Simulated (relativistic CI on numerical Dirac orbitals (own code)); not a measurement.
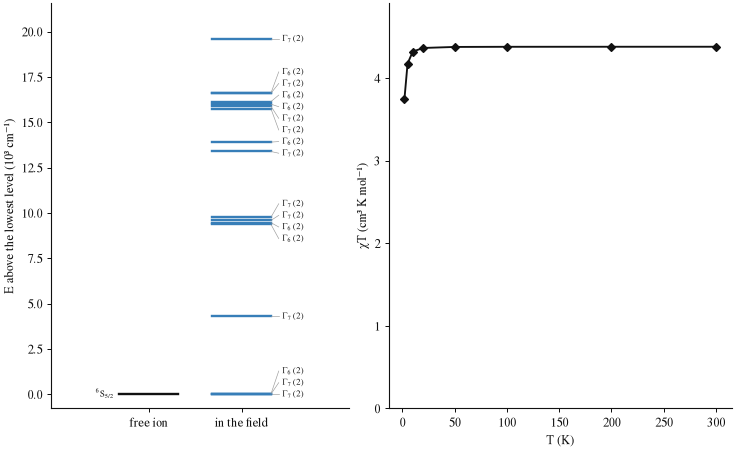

Fe³⁺ (3d⁵) in a field of D4h symmetry with 10Dq = 15,900, Ds = 2,550, Dt = −640 cm⁻¹. Labels give the double-group representation and, in brackets, the degeneracy; the lowest 17 of 126 levels are drawn. The calculation used Dirac CI, KLI exchange-only orbitals, Breit term, model QED, valence Slater integrals scaled by 0.8 (radial Dirac CI code). One open-shell configuration in a parametric field without covalency; powder susceptibility by Van Vleck's formula.

Q: What are the ground level, its g values and the first gap?

A: The free ion's lowest level is ⁶S₅/₂. The ground level is Γ₇, a Kramers doublet, with total spin S = 2.50 (from expectation values); its principal g values, for an effective spin of 1/2, are 0.26, 0.26 and 9.99. The next level lies at 5.3 cm⁻¹ (Γ₇). The field lowers the ground state by 22 cm⁻¹ against the free ion. χT is 3.75 cm³ K mol⁻¹ at 2 K, 4.38 at 50 K and 4.38 at 300 K, an effective moment of 5.92 μB at room temperature.
